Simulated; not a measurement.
## BSiNH8O: molecular dynamics (part 1 of 5)

System: BSiNH8O.
Method: RKS PBE0-D4/def2-SVP.

It belongs to a series of runs on one base structure; here: dynamics from the highest image of the converged band. Figures and captions count atoms from 1; the log counts them from 0 in places.

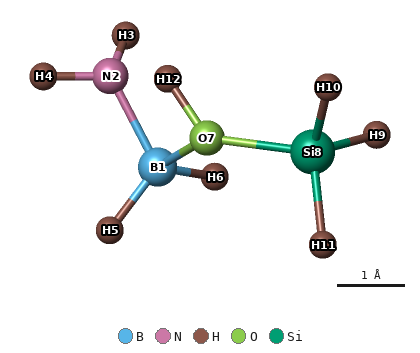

Figure 1. The input geometry (ball-and-stick view, seen at a tilt; atoms are numbered from 1 in the order of the input). Bond lengths as drawn: B–H 1.21 to 1.22 Å, B–N 1.54 Å, B–O 1.65 Å, H–N 1.02 Å, H–O 1.11 Å, H–Si 1.49 Å and O–Si 1.69 Å.

Key numbers

```csv
quantity,value
outcome,finished
mean temperature over the second half,371 K
trajectory,"200 steps, 100 fs"
ensemble,nve
temperature in the input,300.0 K
time step,0.5 fs
potential energy (last step),−12208.4780 eV
mean-field energy (last step),−12208.3330 eV
largest force (length of the vector) (last step),2.243 eV/Å
hardware,"2 threads of Arm Neoverse V1, 24 GiB of memory available, shared host"
wall time,7.7 min (CPU time 15 min)
peak memory,0.2 GiB
```

Notes

So short a trajectory is not equilibrated.

Input
```yaml
crystal:
  periodic: [false, false, false]
  atoms:
    - { symbol: B, position_ang: [0.026142, 0.262974, 0.338109] }
    - { symbol: "N", position_ang: [0.139075, -0.192431, 1.808174] }
    - { symbol: H, position_ang: [-0.454725, -0.965896, 2.092375] }
    - { symbol: H, position_ang: [1.07806, -0.34044, 2.166384] }
    - { symbol: H, position_ang: [1.08365, 0.437035, -0.233231] }
    - { symbol: H, position_ang: [-0.862784, -0.287382, -0.289028] }
    - { symbol: O, position_ang: [-0.533809, 1.732842, 0.842305] }
    - { symbol: Si, position_ang: [-1.783978, 2.700578, 0.259377] }
    - { symbol: H, position_ang: [-2.970194, 1.870166, -0.099252] }
    - { symbol: H, position_ang: [-2.142488, 3.657156, 1.345003] }
    - { symbol: H, position_ang: [-1.292739, 3.435416, -0.937717] }
    - { symbol: H, position_ang: [-0.39701, 1.141685, 1.771999] }
basis:
  gaussian: { orbitals: def2-SVP }
hamiltonian:
  xc: pbe0
  dispersion: d4
md:
  timestep: 0.5
  n_steps: 200
  ensemble: nve
  temperature: 300.0
  initial_velocities: maxwell_boltzmann
  seed: 6075
```

Launch command:
```bash
dft run input.yaml --threads 2 --pin off --max-ram 3072MiB --backend cpu --events-out ev --progress --plain --runs-dir out
```

The program's output
```
Engine: dft, aarch64-unknown-linux-gnu
Functional definition: PBE0
  parameter a = 0.25
  parameter kappa = 0.804
  parameter beta = 0.06672455060314922
  exchange = (1 - a)*pbe_x(kappa = kappa, mu = beta*pi^2/3) + a*exact_x
  correlation = pbe_c(beta = beta)
1079 factors; integrals over basis functions are off by at most 4.3e-4 eV
mean field evaluation 1: about -12202.5675 eV, gradient 5.3e1 eV
mean field evaluation 2: about -12197.1228 eV, gradient 7.4e1 eV
mean field evaluation 4: about -12208.2023 eV, gradient 4.0e0 eV
mean field evaluation 8: about -12208.2665 eV, gradient 5.8e-2 eV
mean field -12208.26651286 eV, -448.6455192874 hartree, gradient 6.6e-6 eV, S^2 0.000000; 0 other end points of the search recorded, 0 dependent functions left out
the calculation of the forces begins
reference -12208.26654278 eV, -448.6455203868 hartree; 21, 21 occupied and 79, 79 virtual orbitals, 1079 factors
md step     0: t =     0.00 fs  T =   300.0 K  F+E_penalty+E_count = -12208.43597312 eV  E_kin = 0.387780 eV  conserved = -12208.04819312 eV  (25 SCF iters)
these checks for a lower state are left out or cut short: starts, cluster_reference, orbital_swaps, neighbouring_geometries, increment
1079 factors; integrals over basis functions are off by at most 4.5e-4 eV
mean field evaluation 16: about -12208.2202 eV, gradient 1.4e0 eV
mean field -12208.25978083 eV, -448.6452718897 hartree, gradient 9.6e-6 eV, S^2 0.000000; 0 other end points of the search recorded, 0 dependent functions left out
the calculation of the forces begins
reference -12208.25981083 eV, -448.6452729924 hartree; 21, 21 occupied and 79, 79 virtual orbitals, 1079 factors
md step     1: t =     0.50 fs  T =   294.9 K  F+E_penalty+E_count = -12208.42929452 eV  E_kin = 0.381183 eV  conserved = -12208.04811187 eV  (29 SCF iters, 3 dispersion substeps)
[... from here on the SCF iterations and repeated set-up lines of each step are left out, up to the last step ...]
md step     2: t =     1.00 fs  T =   281.7 K  F+E_penalty+E_count = -12208.41200003 eV  E_kin = 0.364145 eV  conserved = -12208.04785547 eV  (29 SCF iters, 3 dispersion substeps)
md step     3: t =     1.50 fs  T =   263.6 K  F+E_penalty+E_count = -12208.38824047 eV  E_kin = 0.340713 eV  conserved = -12208.04752699 eV  (29 SCF iters, 3 dispersion substeps)
md step     4: t =     2.00 fs  T =   244.5 K  F+E_penalty+E_count = -12208.36332987 eV  E_kin = 0.316099 eV  conserved = -12208.04723045 eV  (29 SCF iters, 3 dispersion substeps)
md step     5: t =     2.50 fs  T =   228.2 K  F+E_penalty+E_count = -12208.34207923 eV  E_kin = 0.295035 eV  conserved = -12208.04704414 eV  (28 SCF iters, 3 dispersion substeps)
md step     6: t =     3.00 fs  T =   217.0 K  F+E_penalty+E_count = -12208.32750855 eV  E_kin = 0.280495 eV  conserved = -12208.04701341 eV  (29 SCF iters, 3 dispersion substeps)
md step     7: t =     3.50 fs  T =   211.2 K  F+E_penalty+E_count = -12208.32012563 eV  E_kin = 0.272983 eV  conserved = -12208.04714264 eV  (30 SCF iters, 3 dispersion substeps)
md step     8: t =     4.00 fs  T =   209.3 K  F+E_penalty+E_count = -12208.31789303 eV  E_kin = 0.270506 eV  conserved = -12208.04738686 eV  (29 SCF iters, 3 dispersion substeps)
md step     9: t =     4.50 fs  T =   208.4 K  F+E_penalty+E_count = -12208.31698181 eV  E_kin = 0.269329 eV  conserved = -12208.04765302 eV  (29 SCF iters, 3 dispersion substeps)
md step    10: t =     5.00 fs  T =   205.4 K  F+E_penalty+E_count = -12208.31327459 eV  E_kin = 0.265453 eV  conserved = -12208.04782178 eV  (30 SCF iters, 3 dispersion substeps)
md step    11: t =     5.50 fs  T =   198.4 K  F+E_penalty+E_count = -12208.30423635 eV  E_kin = 0.256439 eV  conserved = -12208.04779732 eV  (29 SCF iters, 3 dispersion substeps)
md step    12: t =     6.00 fs  T =   187.8 K  F+E_penalty+E_count = -12208.29033177 eV  E_kin = 0.242756 eV  conserved = -12208.04757567 eV  (29 SCF iters, 3 dispersion substeps)
md step    13: t =     6.50 fs  T =   176.2 K  F+E_penalty+E_count = -12208.27500642 eV  E_kin = 0.227731 eV  conserved = -12208.04727528 eV  (29 SCF iters, 3 dispersion substeps)
md step    14: t =     7.00 fs  T =   166.9 K  F+E_penalty+E_count = -12208.26285855 eV  E_kin = 0.215782 eV  conserved = -12208.04707682 eV  (29 SCF iters, 3 dispersion substeps)
md step    15: t =     7.50 fs  T =   162.3 K  F+E_penalty+E_count = -12208.25690583 eV  E_kin = 0.209803 eV  conserved = -12208.04710254 eV  (30 SCF iters, 3 dispersion substeps)
md step    16: t =     8.00 fs  T =   162.0 K  F+E_penalty+E_count = -12208.25676050 eV  E_kin = 0.209437 eV  conserved = -12208.04732360 eV  (30 SCF iters, 3 dispersion substeps)
md step    17: t =     8.50 fs  T =   163.6 K  F+E_penalty+E_count = -12208.25905021 eV  E_kin = 0.211465 eV  conserved = -12208.04758500 eV  (26 SCF iters, 3 dispersion substeps)
md step    18: t =     9.00 fs  T =   164.0 K  F+E_penalty+E_count = -12208.25973016 eV  E_kin = 0.212009 eV  conserved = -12208.04772111 eV  (30 SCF iters, 3 dispersion substeps)
md step    19: t =     9.50 fs  T =   161.6 K  F+E_penalty+E_count = -12208.25660369 eV  E_kin = 0.208945 eV  conserved = -12208.04765865 eV  (29 SCF iters, 3 dispersion substeps)
md step    20: t =    10.00 fs  T =   157.1 K  F+E_penalty+E_count = -12208.25050487 eV  E_kin = 0.203068 eV  conserved = -12208.04743663 eV  (30 SCF iters, 3 dispersion substeps)
md step    21: t =    10.50 fs  T =   152.9 K  F+E_penalty+E_count = -12208.24475951 eV  E_kin = 0.197595 eV  conserved = -12208.04716487 eV  (29 SCF iters, 3 dispersion substeps)
md step    22: t =    11.00 fs  T =   152.1 K  F+E_penalty+E_count = -12208.24353102 eV  E_kin = 0.196569 eV  conserved = -12208.04696185 eV  (23 SCF iters, 3 dispersion substeps)
md step    23: t =    11.50 fs  T =   157.1 K  F+E_penalty+E_count = -12208.24996933 eV  E_kin = 0.203056 eV  conserved = -12208.04691316 eV  (24 SCF iters, 3 dispersion substeps)
md step    24: t =    12.00 fs  T =   168.5 K  F+E_penalty+E_count = -12208.26484701 eV  E_kin = 0.217796 eV  conserved = -12208.04705120 eV  (29 SCF iters, 3 dispersion substeps)
md step    25: t =    12.50 fs  T =   184.7 K  F+E_penalty+E_count = -12208.28603834 eV  E_kin = 0.238690 eV  conserved = -12208.04734822 eV  (29 SCF iters, 3 dispersion substeps)
md step    26: t =    13.00 fs  T =   202.1 K  F+E_penalty+E_count = -12208.30896135 eV  E_kin = 0.261242 eV  conserved = -12208.04771970 eV  (29 SCF iters, 3 dispersion substeps)
md step    27: t =    13.50 fs  T =   216.5 K  F+E_penalty+E_count = -12208.32793337 eV  E_kin = 0.279896 eV  conserved = -12208.04803690 eV  (30 SCF iters, 3 dispersion substeps)
md step    28: t =    14.00 fs  T =   224.4 K  F+E_penalty+E_count = -12208.33819121 eV  E_kin = 0.290026 eV  conserved = -12208.04816499 eV  (29 SCF iters, 3 dispersion substeps)
md step    29: t =    14.50 fs  T =   224.3 K  F+E_penalty+E_count = -12208.33797464 eV  E_kin = 0.289955 eV  conserved = -12208.04801982 eV  (29 SCF iters, 3 dispersion substeps)
md step    30: t =    15.00 fs  T =   218.2 K  F+E_penalty+E_count = -12208.32974415 eV  E_kin = 0.282109 eV  conserved = -12208.04763528 eV  (29 SCF iters, 3 dispersion substeps)
md step    31: t =    15.50 fs  T =   210.7 K  F+E_penalty+E_count = -12208.31957013 eV  E_kin = 0.272388 eV  conserved = -12208.04718254 eV  (30 SCF iters, 3 dispersion substeps)
md step    32: t =    16.00 fs  T =   207.0 K  F+E_penalty+E_count = -12208.31446535 eV  E_kin = 0.267566 eV  conserved = -12208.04689959 eV  (29 SCF iters, 3 dispersion substeps)
md step    33: t =    16.50 fs  T =   210.3 K  F+E_penalty+E_count = -12208.31877253 eV  E_kin = 0.271824 eV  conserved = -12208.04694868 eV  (23 SCF iters, 3 dispersion substeps)
md step    34: t =    17.00 fs  T =   220.0 K  F+E_penalty+E_count = -12208.33173460 eV  E_kin = 0.284432 eV  conserved = -12208.04730300 eV  (29 SCF iters, 3 dispersion substeps)
md step    35: t =    17.50 fs  T =   232.2 K  F+E_penalty+E_count = -12208.34790115 eV  E_kin = 0.300140 eV  conserved = -12208.04776153 eV  (29 SCF iters, 3 dispersion substeps)
md step    36: t =    18.00 fs  T =   241.4 K  F+E_penalty+E_count = -12208.36013698 eV  E_kin = 0.312051 eV  conserved = -12208.04808636 eV  (26 SCF iters, 3 dispersion substeps)
md step    37: t =    18.50 fs  T =   243.8 K  F+E_penalty+E_count = -12208.36325882 eV  E_kin = 0.315120 eV  conserved = -12208.04813886 eV  (30 SCF iters, 3 dispersion substeps)
md step    38: t =    19.00 fs  T =   238.5 K  F+E_penalty+E_count = -12208.35624082 eV  E_kin = 0.308315 eV  conserved = -12208.04792627 eV  (30 SCF iters, 3 dispersion substeps)
md step    39: t =    19.50 fs  T =   228.0 K  F+E_penalty+E_count = -12208.34221051 eV  E_kin = 0.294651 eV  conserved = -12208.04755981 eV  (30 SCF iters, 3 dispersion substeps)
md step    40: t =    20.00 fs  T =   216.3 K  F+E_penalty+E_count = -12208.32679439 eV  E_kin = 0.279612 eV  conserved = -12208.04718236 eV  (31 SCF iters, 3 dispersion substeps)
md step    41: t =    20.50 fs  T =   208.1 K  F+E_penalty+E_count = -12208.31588930 eV  E_kin = 0.268976 eV  conserved = -12208.04691373 eV  (23 SCF iters, 3 dispersion substeps)
md step    42: t =    21.00 fs  T =   206.5 K  F+E_penalty+E_count = -12208.31372929 eV  E_kin = 0.266901 eV  conserved = -12208.04682816 eV  (23 SCF iters, 3 dispersion substeps)
md step    43: t =    21.50 fs  T =   212.5 K  F+E_penalty+E_count = -12208.32167616 eV  E_kin = 0.274730 eV  conserved = -12208.04694588 eV  (23 SCF iters, 3 dispersion substeps)
md step    44: t =    22.00 fs  T =   224.8 K  F+E_penalty+E_count = -12208.33787193 eV  E_kin = 0.290636 eV  conserved = -12208.04723592 eV  (30 SCF iters, 3 dispersion substeps)
md step    45: t =    22.50 fs  T =   239.9 K  F+E_penalty+E_count = -12208.35774858 eV  E_kin = 0.310131 eV  conserved = -12208.04761771 eV  (30 SCF iters, 3 dispersion substeps)
md step    46: t =    23.00 fs  T =   253.3 K  F+E_penalty+E_count = -12208.37534870 eV  E_kin = 0.327379 eV  conserved = -12208.04796953 eV  (31 SCF iters, 3 dispersion substeps)
md step    47: t =    23.50 fs  T =   260.8 K  F+E_penalty+E_count = -12208.38528075 eV  E_kin = 0.337126 eV  conserved = -12208.04815506 eV  (30 SCF iters, 3 dispersion substeps)
md step    48: t =    24.00 fs  T =   260.5 K  F+E_penalty+E_count = -12208.38484501 eV  E_kin = 0.336768 eV  conserved = -12208.04807668 eV  (30 SCF iters, 3 dispersion substeps)
md step    49: t =    24.50 fs  T =   253.6 K  F+E_penalty+E_count = -12208.37549310 eV  E_kin = 0.327756 eV  conserved = -12208.04773708 eV  (31 SCF iters, 3 dispersion substeps)
md step    50: t =    25.00 fs  T =   244.0 K  F+E_penalty+E_count = -12208.36268024 eV  E_kin = 0.315407 eV  conserved = -12208.04727295 eV  (30 SCF iters, 3 dispersion substeps)
md step    51: t =    25.50 fs  T =   237.3 K  F+E_penalty+E_count = -12208.35369728 eV  E_kin = 0.306791 eV  conserved = -12208.04690652 eV  (29 SCF iters, 3 dispersion substeps)
md step    52: t =    26.00 fs  T =   237.8 K  F+E_penalty+E_count = -12208.35426007 eV  E_kin = 0.307434 eV  conserved = -12208.04682591 eV  (29 SCF iters, 3 dispersion substeps)
md step    53: t =    26.50 fs  T =   246.5 K  F+E_penalty+E_count = -12208.36565466 eV  E_kin = 0.318583 eV  conserved = -12208.04707187 eV  (29 SCF iters, 3 dispersion substeps)
md step    54: t =    27.00 fs  T =   260.4 K  F+E_penalty+E_count = -12208.38411894 eV  E_kin = 0.336603 eV  conserved = -12208.04751558 eV  (30 SCF iters, 3 dispersion substeps)
md step    55: t =    27.50 fs  T =   274.5 K  F+E_penalty+E_count = -12208.40279058 eV  E_kin = 0.354849 eV  conserved = -12208.04794178 eV  (26 SCF iters, 3 dispersion substeps)
md step    56: t =    28.00 fs  T =   283.8 K  F+E_penalty+E_count = -12208.41499503 eV  E_kin = 0.366825 eV  conserved = -12208.04816959 eV  (29 SCF iters, 3 dispersion substeps)
md step    57: t =    28.50 fs  T =   285.4 K  F+E_penalty+E_count = -12208.41704486 eV  E_kin = 0.368909 eV  conserved = -12208.04813559 eV  (30 SCF iters, 3 dispersion substeps)
md step    58: t =    29.00 fs  T =   279.6 K  F+E_penalty+E_count = -12208.40929993 eV  E_kin = 0.361407 eV  conserved = -12208.04789294 eV  (30 SCF iters, 3 dispersion substeps)
md step    59: t =    29.50 fs  T =   269.1 K  F+E_penalty+E_count = -12208.39540752 eV  E_kin = 0.347845 eV  conserved = -12208.04756207 eV  (31 SCF iters, 3 dispersion substeps)
md step    60: t =    30.00 fs  T =   257.8 K  F+E_penalty+E_count = -12208.38046341 eV  E_kin = 0.333194 eV  conserved = -12208.04726907 eV  (30 SCF iters, 3 dispersion substeps)
md step    61: t =    30.50 fs  T =   249.1 K  F+E_penalty+E_count = -12208.36902972 eV  E_kin = 0.321924 eV  conserved = -12208.04710529 eV  (31 SCF iters, 3 dispersion substeps)
md step    62: t =    31.00 fs  T =   244.9 K  F+E_penalty+E_count = -12208.36366963 eV  E_kin = 0.316559 eV  conserved = -12208.04711014 eV  (31 SCF iters, 3 dispersion substeps)
md step    63: t =    31.50 fs  T =   245.3 K  F+E_penalty+E_count = -12208.36430745 eV  E_kin = 0.317039 eV  conserved = -12208.04726822 eV  (31 SCF iters, 3 dispersion substeps)
md step    64: t =    32.00 fs  T =   248.3 K  F+E_penalty+E_count = -12208.36847927 eV  E_kin = 0.320964 eV  conserved = -12208.04751501 eV  (31 SCF iters, 3 dispersion substeps)
md step    65: t =    32.50 fs  T =   251.1 K  F+E_penalty+E_count = -12208.37237740 eV  E_kin = 0.324626 eV  conserved = -12208.04775121 eV  (29 SCF iters, 3 dispersion substeps)
md step    66: t =    33.00 fs  T =   251.1 K  F+E_penalty+E_count = -12208.37241347 eV  E_kin = 0.324535 eV  conserved = -12208.04787800 eV  (29 SCF iters, 3 dispersion substeps)
md step    67: t =    33.50 fs  T =   246.7 K  F+E_penalty+E_count = -12208.36676017 eV  E_kin = 0.318920 eV  conserved = -12208.04784026 eV  (29 SCF iters, 3 dispersion substeps)
md step    68: t =    34.00 fs  T =   238.7 K  F+E_penalty+E_count = -12208.35618420 eV  E_kin = 0.308524 eV  conserved = -12208.04766030 eV  (29 SCF iters, 3 dispersion substeps)
md step    69: t =    34.50 fs  T =   229.2 K  F+E_penalty+E_count = -12208.34368477 eV  E_kin = 0.296258 eV  conserved = -12208.04742648 eV  (29 SCF iters, 3 dispersion substeps)
md step    70: t =    35.00 fs  T =   221.2 K  F+E_penalty+E_count = -12208.33312009 eV  E_kin = 0.285882 eV  conserved = -12208.04723832 eV  (28 SCF iters, 3 dispersion substeps)
md step    71: t =    35.50 fs  T =   217.0 K  F+E_penalty+E_count = -12208.32763339 eV  E_kin = 0.280474 eV  conserved = -12208.04715904 eV  (29 SCF iters, 3 dispersion substeps)
md step    72: t =    36.00 fs  T =   217.7 K  F+E_penalty+E_count = -12208.32859819 eV  E_kin = 0.281385 eV  conserved = -12208.04721278 eV  (29 SCF iters, 3 dispersion substeps)
md step    73: t =    36.50 fs  T =   222.6 K  F+E_penalty+E_count = -12208.33517958 eV  E_kin = 0.287782 eV  conserved = -12208.04739752 eV  (26 SCF iters, 3 dispersion substeps)
md step    74: t =    37.00 fs  T =   229.6 K  F+E_penalty+E_count = -12208.34441587 eV  E_kin = 0.296755 eV  conserved = -12208.04766058 eV  (29 SCF iters, 3 dispersion substeps)
md step    75: t =    37.50 fs  T =   235.4 K  F+E_penalty+E_count = -12208.35212767 eV  E_kin = 0.304244 eV  conserved = -12208.04788328 eV  (29 SCF iters, 3 dispersion substeps)
md step    76: t =    38.00 fs  T =   237.4 K  F+E_penalty+E_count = -12208.35477001 eV  E_kin = 0.306830 eV  conserved = -12208.04793953 eV  (29 SCF iters, 3 dispersion substeps)
md step    77: t =    38.50 fs  T =   234.8 K  F+E_penalty+E_count = -12208.35134270 eV  E_kin = 0.303556 eV  conserved = -12208.04778650 eV  (29 SCF iters, 3 dispersion substeps)
md step    78: t =    39.00 fs  T =   229.4 K  F+E_penalty+E_count = -12208.34405823 eV  E_kin = 0.296565 eV  conserved = -12208.04749362 eV  (30 SCF iters, 3 dispersion substeps)
md step    79: t =    39.50 fs  T =   224.5 K  F+E_penalty+E_count = -12208.33732434 eV  E_kin = 0.290133 eV  conserved = -12208.04719171 eV  (30 SCF iters, 3 dispersion substeps)
md step    80: t =    40.00 fs  T =   223.4 K  F+E_penalty+E_count = -12208.33573784 eV  E_kin = 0.288732 eV  conserved = -12208.04700544 eV  (29 SCF iters, 3 dispersion substeps)
md step    81: t =    40.50 fs  T =   228.3 K  F+E_penalty+E_count = -12208.34215154 eV  E_kin = 0.295149 eV  conserved = -12208.04700244 eV  (29 SCF iters, 3 dispersion substeps)
md step    82: t =    41.00 fs  T =   239.4 K  F+E_penalty+E_count = -12208.35659292 eV  E_kin = 0.309414 eV  conserved = -12208.04717881 eV  (29 SCF iters, 3 dispersion substeps)
md step    83: t =    41.50 fs  T =   254.4 K  F+E_penalty+E_count = -12208.37631018 eV  E_kin = 0.328844 eV  conserved = -12208.04746585 eV  (29 SCF iters, 3 dispersion substeps)
md step    84: t =    42.00 fs  T =   270.1 K  F+E_penalty+E_count = -12208.39684516 eV  E_kin = 0.349090 eV  conserved = -12208.04775541 eV  (29 SCF iters, 3 dispersion substeps)
md step    85: t =    42.50 fs  T =   283.0 K  F+E_penalty+E_count = -12208.41372840 eV  E_kin = 0.365789 eV  conserved = -12208.04793980 eV  (28 SCF iters, 3 dispersion substeps)
md step    86: t =    43.00 fs  T =   291.0 K  F+E_penalty+E_count = -12208.42415472 eV  E_kin = 0.376198 eV  conserved = -12208.04795692 eV  (29 SCF iters, 3 dispersion substeps)
md step    87: t =    43.50 fs  T =   294.1 K  F+E_penalty+E_count = -12208.42794873 eV  E_kin = 0.380133 eV  conserved = -12208.04781577 eV  (29 SCF iters, 3 dispersion substeps)
md step    88: t =    44.00 fs  T =   293.9 K  F+E_penalty+E_count = -12208.42744398 eV  E_kin = 0.379862 eV  conserved = -12208.04758236 eV  (29 SCF iters, 3 dispersion substeps)
md step    89: t =    44.50 fs  T =   293.3 K  F+E_penalty+E_count = -12208.42644353 eV  E_kin = 0.379092 eV  conserved = -12208.04735154 eV  (29 SCF iters, 3 dispersion substeps)
md step    90: t =    45.00 fs  T =   295.1 K  F+E_penalty+E_count = -12208.42867537 eV  E_kin = 0.381443 eV  conserved = -12208.04723217 eV  (29 SCF iters, 3 dispersion substeps)
md step    91: t =    45.50 fs  T =   300.7 K  F+E_penalty+E_count = -12208.43604473 eV  E_kin = 0.388725 eV  conserved = -12208.04731952 eV  (25 SCF iters, 3 dispersion substeps)
md step    92: t =    46.00 fs  T =   309.1 K  F+E_penalty+E_count = -12208.44721630 eV  E_kin = 0.399602 eV  conserved = -12208.04761476 eV  (28 SCF iters, 3 dispersion substeps)
md step    93: t =    46.50 fs  T =   317.0 K  F+E_penalty+E_count = -12208.45769956 eV  E_kin = 0.409732 eV  conserved = -12208.04796804 eV  (28 SCF iters, 3 dispersion substeps)
md step    94: t =    47.00 fs  T =   320.3 K  F+E_penalty+E_count = -12208.46215675 eV  E_kin = 0.414000 eV  conserved = -12208.04815706 eV  (29 SCF iters, 3 dispersion substeps)
md step    95: t =    47.50 fs  T =   316.9 K  F+E_penalty+E_count = -12208.45771820 eV  E_kin = 0.409662 eV  conserved = -12208.04805646 eV  (29 SCF iters, 3 dispersion substeps)
md step    96: t =    48.00 fs  T =   308.1 K  F+E_penalty+E_count = -12208.44590357 eV  E_kin = 0.398188 eV  conserved = -12208.04771556 eV  (30 SCF iters, 3 dispersion substeps)
md step    97: t =    48.50 fs  T =   297.6 K  F+E_penalty+E_count = -12208.43193818 eV  E_kin = 0.384636 eV  conserved = -12208.04730249 eV  (30 SCF iters, 3 dispersion substeps)
md step    98: t =    49.00 fs  T =   290.3 K  F+E_penalty+E_count = -12208.42221658 eV  E_kin = 0.375220 eV  conserved = -12208.04699654 eV  (29 SCF iters, 3 dispersion substeps)
md step    99: t =    49.50 fs  T =   289.8 K  F+E_penalty+E_count = -12208.42150649 eV  E_kin = 0.374592 eV  conserved = -12208.04691429 eV  (30 SCF iters, 3 dispersion substeps)
```
